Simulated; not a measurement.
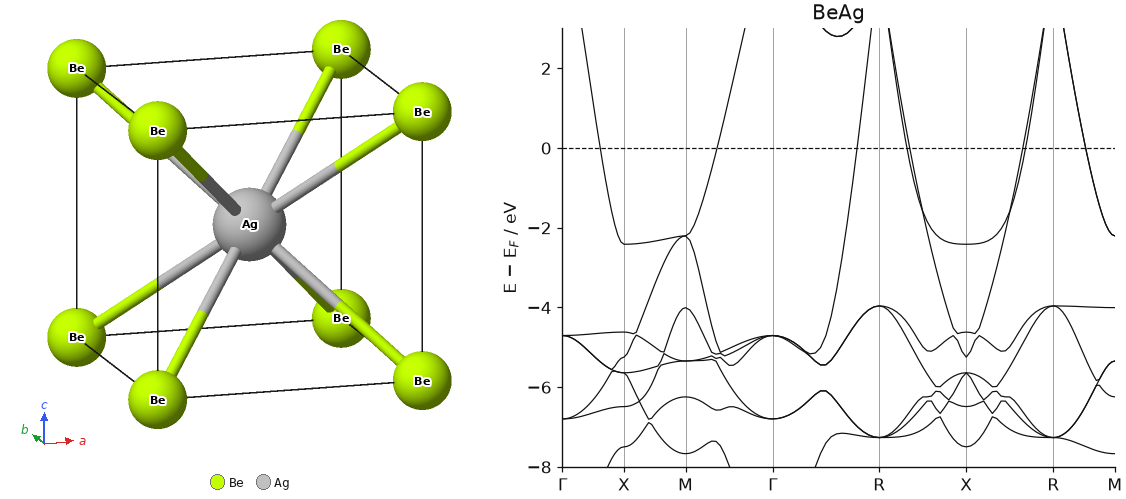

Band structure, beside the structure. Energies are counted from the Fermi level. The path runs straight from each named point to the next.

System: BeAg, space group Pm-3m, 2 atoms in the cell, a structure borrowed from another compound; a = 2.95 Å, b = 2.95 Å, c = 2.95 Å, α = 90.00°, β = 90.00°, γ = 90.00°.

Method: DFT with r2SCAN, PAW plane waves, no spin polarisation, 11×11×11 k mesh, 500 eV cutoff, Fermi-Dirac smearing of 0.1 eV.

Q: Is there a gap at the Fermi level?

A: A metal: 2 bands cross the Fermi level along this path.

The structure was built from a prototype or by substitution, so it need not be a known phase.

Cost: the run behind this (2 atoms in its input) took 20 s (wall time) on one thread of AMD EPYC 7R43 (Zen 3), with a peak memory of 0.45 GiB. The host was shared, so the time is rough. The program was a development build.
